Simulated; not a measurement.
```xyz
15

B     0.1368   -0.7828   -0.2048
S     1.5259   -1.7862    0.4378
O    -0.1432   -0.9894   -1.5131
C    -1.1856   -0.2727   -2.1455
O    -0.5985    0.1130    0.5030
C    -0.3909    0.4230    1.8588
H     2.3801    1.3079   -0.1602
H     2.1927    2.0314   -0.1666
H     1.4989   -1.3247    1.6960
H    -1.2207   -0.5993   -3.1844
H    -1.0006    0.8039   -2.1110
H    -2.1486   -0.4754   -1.6701
H    -0.5171   -0.4599    2.4931
H     0.6056    0.8447    2.0216
H    -1.1349    1.1664    2.1455
```

The reactant side of a reaction path; geometry: PBE0-D4/def2-TZVP.

Theory: RKS PBE0-D4/def2-TZVPP.

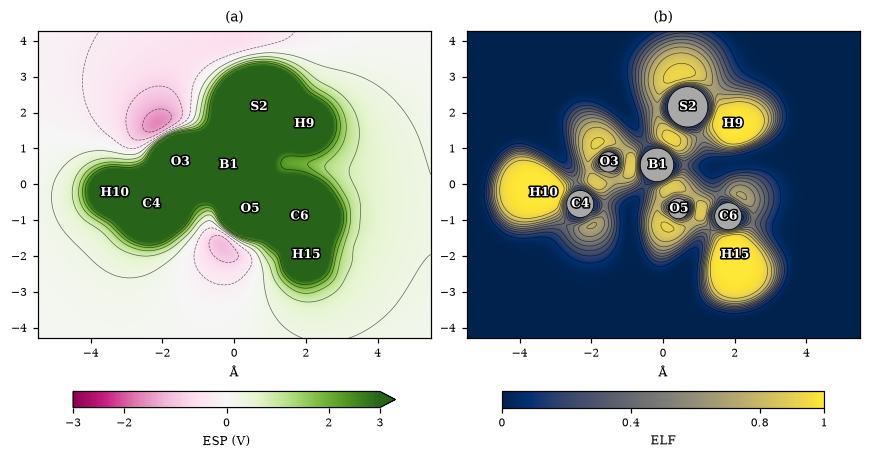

C2H7BO2S···H2. (a) electrostatic potential; (b) ELF on the plane of atoms S2, B1 and O3. Grey discs cover the atomic cores in the ELF map.

**What do the fields say about this system?**

The section cuts through B, S, O, C and H sites. B–O (1.35 Å): the ELF peaks at about 0.90 between the atoms; a polar covalent bond. C–O (1.41 Å): the ELF peaks at about 0.90 between the atoms; a polar covalent bond. B–S (1.83 Å): the ELF peaks at about 0.95 between the atoms; a covalent bond. C–H (1.09 Å): the ELF climbs to about 1 towards the hydrogen, as it does in any bond to H (an ordinary covalent bond to hydrogen). S–H (1.34 Å): the ELF climbs to about 1 towards the hydrogen. The ELF also peaks beside O5, O3 and S2, away from the bonds: lone-pair regions. Outside the dense part of the complex the potential is most negative (−1.6 V) near O3.

A run of the PBE0-D4/def2-TZVPP calculation behind this (15 atoms in its input) took 7 s of wall time on 2 threads of AMD EPYC 7R13. The command was `dft run in.yaml --threads 2 --pin off --events-out ev --progress --plain --max-ram 20480MiB --backend cpu`. The host was shared with other jobs. The program was a development build.
